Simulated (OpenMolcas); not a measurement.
C3H9In: excited-state calculation (part 1 of 3)

System: C3H9In.
Method: CASPT2/def2-SVP (OpenMolcas 26.06).

The geometry comes from this level: PBE0-D4/def2-TZVP.

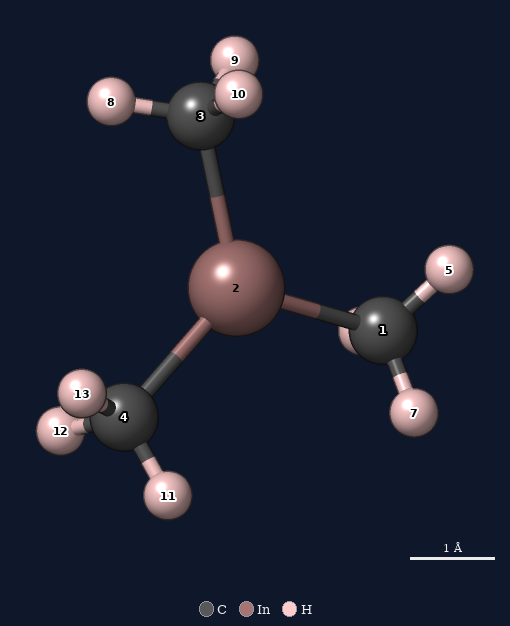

The structure (ball-and-stick view, seen at a tilt; atoms are numbered from 1 in the order of the input). Sticks mark near contacts.

The input
```
>>> EXPORT MOLCAS_PRINT=2

&gateway
  coord
  13
  angstrom
  C       -0.506200       1.897900      -0.902800
  In       0.007900      -0.003300      -0.006900
  C        1.475300      -0.088600       1.581000
  C       -0.956600      -1.818200      -0.683200
  H        0.329400       2.598000      -0.853700
  H       -1.344900       2.339400      -0.357000
  H       -0.811500       1.777000      -1.943300
  H        1.276400      -0.918200       2.261200
  H        1.500700       0.842500       2.149300
  H        2.467200      -0.242700       1.146600
  H       -1.254700      -1.743900      -1.730100
  H       -1.858700      -1.990800      -0.089300
  H       -0.304000      -2.683700      -0.557100
  basis=def2-SVP
  group=NoSym
  ricd

&seward

&rasscf
  fileorb=$CurrDir/step2.RasOrb
  spin=1
  nactel=8 0 0
  inactive=20
  ras2=8
  ciroot=2 2 1
  orblisting=Nothing
  orbappear=Compact

&caspt2
  multistate=all
  nomultistate
  sig2=0.3

&rassi
  nrofjobiphs=1 all
  iphnames
  JOBMIX
  ejob
```

Launch command:
```bash
export MOLCAS_MEM=1860
pymolcas step7.inp > step7.log
```

Output
```
--- Start Module: gateway ---

                                              &GATEWAY

                       available to each process: 1.9 GB of memory, 1 thread

++    Symmetry information:
      ---------------------

                    Character Table for C1

                             E
                    a        1  x, y, xy, Rz, z, xz, Ry, yz, Rx, I
--

++    Basis set information:
      ----------------------

      Basis set label: C.DEF2-SVP.........

      Electronic valence basis set:
      ------------------
      Associated Effective Charge   6.000000 au
      Associated Actual Charge      6.000000 au
      Nuclear Model: Point charge

      Shell  nPrim  nBasis  Cartesian Spherical Contaminant
         s       7       3        X
         p       4       2        X
         d       1       1                 X

      Basis set label: IN.DEF2-SVP....ECP.....

      Electronic valence basis set:
      ------------------
      Associated Effective Charge  21.000000 au
      Associated Actual Charge     49.000000 au
      Nuclear Model: Point charge

      Shell  nPrim  nBasis  Cartesian Spherical Contaminant
         s      10       4        X
         p       7       4        X
         d       6       2                 X

      Pseudo Potential specification:
      =======================================

      Number of Core Electrons:  28

      Potential  nTerms
           H       2
         s-H       4
         p-H       6
         d-H       6

      Effective Core Potential specification:
      =======================================

      Basis set label: C.DEF2-SVP.........

      Electronic valence basis set:
      ------------------
      Associated Effective Charge   6.000000 au
      Associated Actual Charge      6.000000 au
      Nuclear Model: Point charge

      Shell  nPrim  nBasis  Cartesian Spherical Contaminant
         s       7       3        X
         p       4       2        X
         d       1       1                 X

      Basis set label: H.DEF2-SVP.........

      Electronic valence basis set:
      ------------------
      Associated Effective Charge   1.000000 au
      Associated Actual Charge      1.000000 au
      Nuclear Model: Point charge

      Shell  nPrim  nBasis  Cartesian Spherical Contaminant
         s       4       2        X
         p       1       1        X
--

++    Molecular structure info:
      -------------------------

                    ************************************************
                    **** Cartesian Coordinates / bohr, angstrom ****
                    ************************************************

     Center  Label                x              y              z                     x              y              z
        1      C1              -0.956579       3.586511      -1.706045             -0.506200       1.897900      -0.902800
        2      IN2              0.014929      -0.006236      -0.013039              0.007900      -0.003300      -0.006900
        3      C3               2.787913      -0.167430       2.987657              1.475300      -0.088600       1.581000
        4      C4              -1.807712      -3.435900      -1.291061             -0.956600      -1.818200      -0.683200
        5      H5               0.622476       4.909508      -1.613259              0.329400       2.598000      -0.853700
        6      H6              -2.541493       4.420825      -0.674632             -1.344900       2.339400      -0.357000
        7      H7              -1.533513       3.358043      -3.672305             -0.811500       1.777000      -1.943300
        8      H8               2.412046      -1.735147       4.273049              1.276400      -0.918200       2.261200
        9      H9               2.835912       1.592094       4.061588              1.500700       0.842500       2.149300
       10      H10              4.662332      -0.458637       2.166760              2.467200      -0.242700       1.146600
       11      H11             -2.371039      -3.295493      -3.269415             -1.254700      -1.743900      -1.730100
       12      H12             -3.512434      -3.762067      -0.168753             -1.858700      -1.990800      -0.089300
       13      H13             -0.574477      -5.071458      -1.052766             -0.304000      -2.683700      -0.557100

                    ***************************************
                    *    InterNuclear Distances / bohr    *
                    ***************************************

               1 C1            2 IN2           3 C3            4 C4            5 H5            6 H6
    1 C1       0.000000
    2 IN2      4.088756        0.000000
    3 C3       7.081252        4.088961        0.000000
    4 C4       7.085965        4.088759        7.078848        0.000000
    5 H5       2.062122        5.205225        7.185600        8.698015        0.000000
    6 H6       2.066843        5.154791        7.928872        7.914957        3.336245        0.000000
    7 H7       2.061851        5.206368        8.686701        7.204386        3.360803        3.336401
    8 H8       8.684310        5.206328        2.061854        7.187367        9.055530        9.322719
    9 H9       7.185143        5.207225        2.061930        8.688776        6.936024        7.703894
   10 H10      7.933096        5.153111        2.066911        7.917203        7.708824        9.153019
   11 H11      7.197695        5.207307        8.691980        2.061780        8.889659        8.142698
   12 H12      7.930779        5.154881        7.910671        2.066891        9.714952        8.255808
   13 H13      8.690984        5.204316        7.188893        2.062208       10.068095        9.701318

               7 H7            8 H8            9 H9           10 H10          11 H11          12 H12
    7 H7       0.000000
    8 H8      10.229206        0.000000
    9 H9       9.056685        3.360790        0.000000
   10 H10      9.330071        3.336123        3.336418        0.000000
   11 H11      6.718134        9.066496       10.234475        9.331027        0.000000
   12 H12      8.178446        7.677074        9.320103        9.121079        3.336852        0.000000
   13 H13      8.879089        6.958060        9.065887        7.685548        3.360836        3.335803

              13 H13
   13 H13      0.000000

                    *******************************************
                    *    InterNuclear Distances / angstrom    *
                    *******************************************

               1 C1            2 IN2           3 C3            4 C4            5 H5            6 H6
    1 C1       0.000000
    2 IN2      2.163677        0.000000
    3 C3       3.747237        2.163785        0.000000
    4 C4       3.749731        2.163678        3.745965        0.000000
    5 H5       1.091228        2.754486        3.802456        4.602791        0.000000
    6 H6       1.093726        2.727798        4.195778        4.188415        1.765465        0.000000
    7 H7       1.091084        2.755092        4.596804        3.812397        1.778461        1.765547
    8 H8       4.595539        2.755070        1.091086        3.803391        4.791980        4.933370
    9 H9       3.802214        2.755545        1.091127        4.597902        3.670386        4.076725
   10 H10      4.198013        2.726909        1.093762        4.189603        4.079334        4.843569
   11 H11      3.808856        2.755588        4.599598        1.091047        4.704205        4.308930
   12 H12      4.196788        2.727846        4.186147        1.093752        5.140931        4.368785
   13 H13      4.599071        2.754005        3.804198        1.091274        5.327806        5.133717

               7 H7            8 H8            9 H9           10 H10          11 H11          12 H12
    7 H7       0.000000
    8 H8       5.413063        0.000000
    9 H9       4.792592        1.778453        0.000000
   10 H10      4.937261        1.765400        1.765556        0.000000
   11 H11      3.555083        4.797783        5.415851        4.937767        0.000000
   12 H12      4.327847        4.062533        4.931986        4.826667        1.765786        0.000000
   13 H13      4.698612        3.682047        4.797461        4.067017        1.778478        1.765231

              13 H13
   13 H13      0.000000

                    **************************************
                    *    Valence Bond Angles / degree    *
                    **************************************
                          Atom centers                 Phi
                      5 H5       1 C1       6 H6       107.80
                      5 H5       1 C1       7 H7       109.16
                      6 H6       1 C1       7 H7       107.82
                      8 H8       3 C3       9 H9       109.17
                      8 H8       3 C3      10 H10      107.81
                      9 H9       3 C3      10 H10      107.82
                     11 H11      4 C4      12 H12      107.84
                     11 H11      4 C4      13 H13      109.16
                     12 H12      4 C4      13 H13      107.78
--

            Nuclear Potential Energy            189.81158155 au

--- Stop Module: gateway /rc=_RC_ALL_IS_WELL_ ---

--- Start Module: seward ---

                                              &SEWARD

                       available to each process: 1.9 GB of memory, 1 thread

               SEWARD will generate:
                  Multipole Moment integrals up to order  2
                  Kinetic Energy integrals
                  Nuclear Attraction integrals (point charge)
                  One-Electron Hamiltonian integrals modified with ECP contributions
                  Velocity integrals
                  Pseudo Potential integrals
                  Orbital angular momentum around (  0.0125  -0.0060  -0.0098 )
                  Velocity quadrupole around (  0.0125  -0.0060  -0.0098 )
                  RI decomposed two-electron repulsion integrals stored Cholesky style
                   - acCD auxiliary basis
                   - CD Threshold:   1.00E-04

                   Integrals are discarded if absolute value <: 1.00E-14
                   Integral cutoff threshold is set to       <: 1.00E-16

            Nuclear Potential Energy            189.81158155 au

      Basis set specifications :
      Symmetry species         a
      Basis functions          113

--- Stop Module: seward /rc=_RC_ALL_IS_WELL_ ---

--- Start Module: rasscf ---

                                              &RASSCF

                       available to each process: 1.9 GB of memory, 1 thread

      Header of the ONEINT file:
      --------------------------

      OrdInt status: non-squared

      Cartesian coordinates in angstrom:
      -----------------------------------------------------
      No.  Label        X            Y            Z
      -----------------------------------------------------
       1   C1        -0.50620000   1.89790000  -0.90280000
       2   IN2        0.00790000  -0.00330000  -0.00690000
       3   C3         1.47530000  -0.08860000   1.58100000
       4   C4        -0.95660000  -1.81820000  -0.68320000
       5   H5         0.32940000   2.59800000  -0.85370000
       6   H6        -1.34490000   2.33940000  -0.35700000
       7   H7        -0.81150000   1.77700000  -1.94330000
       8   H8         1.27640000  -0.91820000   2.26120000
       9   H9         1.50070000   0.84250000   2.14930000
      10   H10        2.46720000  -0.24270000   1.14660000
      11   H11       -1.25470000  -1.74390000  -1.73010000
      12   H12       -1.85870000  -1.99080000  -0.08930000
      13   H13       -0.30400000  -2.68370000  -0.55710000
      -----------------------------------------------------
      Nuclear repulsion energy =  189.81158155

++    Wave function specifications:
      -----------------------------

      Number of closed shell electrons          40
      Number of electrons in active shells       8
      Max number of holes in RAS1 space          0
      Max nr of electrons in RAS3 space          0
      Number of inactive orbitals               20
      Number of active orbitals                  8
      Number of secondary orbitals              85
      Spin quantum number                      0.0
      State symmetry                             1
--

++    Orbital specifications:
      -----------------------

      Symmetry species                           1
                                                 a
      Frozen orbitals                            0
      Inactive orbitals                         20
      Active orbitals                            8
      RAS1 orbitals                              0
      RAS2 orbitals                              8
      RAS3 orbitals                              0
      Secondary orbitals                        85
      Deleted orbitals                           0
      Number of basis functions                113
--

++    CI expansion specifications:
      ----------------------------

      Number of CSFs                          1764
      Number of spin combinations             2485
      Number of determinants                  4900
      Number of root(s) required                 2
      Root chosen for geometry opt.              2
      CI roots used                              1     2
      weights                                0.500 0.500
      highest root included in the CI            2
      max. size of the explicit Hamiltonian    200
--

++    Optimization specifications:
      ----------------------------

      RASSCF algorithm: LK RI/DF
      Maximum number of macro iterations       200
      Maximum number of SX iterations          100
      Threshold for RASSCF energy            1.000E-08
      Threshold for max MO rotation          1.000E-01
      Threshold for max BLB element          1.000E-04
      Level shift parameter                  5.000E-01
      Make Quasi-Newton update
--

      The MO-coefficients are taken from the file:
      step2.RasOrb
      Title: RASSCF average (pseudo-natural) orbitals

      Total molecular charge    0.00

      ************************************************************************************************************************
      *                                            Wave function control section                                             *
      ************************************************************************************************************************

                                         RASSCF iterations: Energy and convergence statistics
                                         ----------------------------------------------------

          iter iter root      energy       change     param      element    value   shift minimum  type update hh:mm:ss
 Nr of preliminary CI iterations:   4
        1   1    5    0  -307.88796636    0.00E+00   1.68E-04   16  62 1 -1.85E-05   0.16   0.00    SX    NO    0:00:00
        2   1    4    0  -307.88796636   -6.41E-09   5.45E-05   21  54 1  5.19E-06   0.16   0.00    SX    NO    0:00:00
        3   1    4    0  -307.88796636   -9.22E-10   1.97E-05   18  32 1  1.49E-06   0.16   0.00    SX    NO    0:00:00
        4   5    5    0  -307.88796674   -3.80E-07*  1.33E-04    2  28 1 -1.45E-05   0.16   0.00    SX    NO    0:00:00
        5   1    4    0  -307.88796675   -2.75E-09   7.57E-05   18  60 1 -4.90E-06   0.16   2.50    QN   YES    0:00:00
      Convergence after  5 iterations
        6   1    4    0  -307.88796675   -6.04E-10   7.57E-05   24  48 1 -2.55E-06   0.16   2.50    QN   YES    0:00:00

      ************************************************************************************************************************
                                                      Wave function printout:
                       occupation of active orbitals, and spin coupling of open shells (u,d: Spin up or down)
      ************************************************************************************************************************

      Note: transformation to natural orbitals
      has been made, which may change the order of the CSFs.

      printout of CI-coefficients larger than  0.05 for root  1
      energy=    -307.974951
      conf/sym  11111111     Coeff  Weight
             1  22220000  -0.97626 0.95309
             9  22u2000d  -0.06851 0.00469
            20  22200200   0.06516 0.00425
            35  22ud0u0d   0.09569 0.00916
            42  2u2d0ud0   0.05240 0.00275
            60  22020200   0.08526 0.00727
            92  20220ud0   0.05535 0.00306
            93  20220020   0.05703 0.00325

      printout of CI-coefficients larger than  0.05 for root  2
      energy=    -307.800983
      conf/sym  11111111     Coeff  Weight
             6  22u2d000  -0.95499 0.91200
            24  2220u00d   0.05316 0.00283
            29  22udud00   0.19097 0.03647
            64  2202u00d   0.08040 0.00646
           118  22uudd00   0.07486 0.00560
           155  22u0d200  -0.09332 0.00871
           223  220udu0d  -0.05303 0.00281
           437  20u2dud0   0.05738 0.00329
           440  20u2d020   0.05525 0.00305

      Natural orbitals and occupation numbers for root  1
      sym 1:   1.999896   1.981373   1.966449   1.967984   0.002903   0.044820   0.018691   0.017884

      Natural orbitals and occupation numbers for root  2
      sym 1:   1.997976   1.973450   1.001868   1.918227   0.999997   0.079468   0.021112   0.007902
```

The OpenMolcas run behind this (13 atoms in its input) took 19 s of wall time on one thread of Intel Xeon 6975P-C (Granite Rapids). The host was shared with other jobs, which can slow a run.
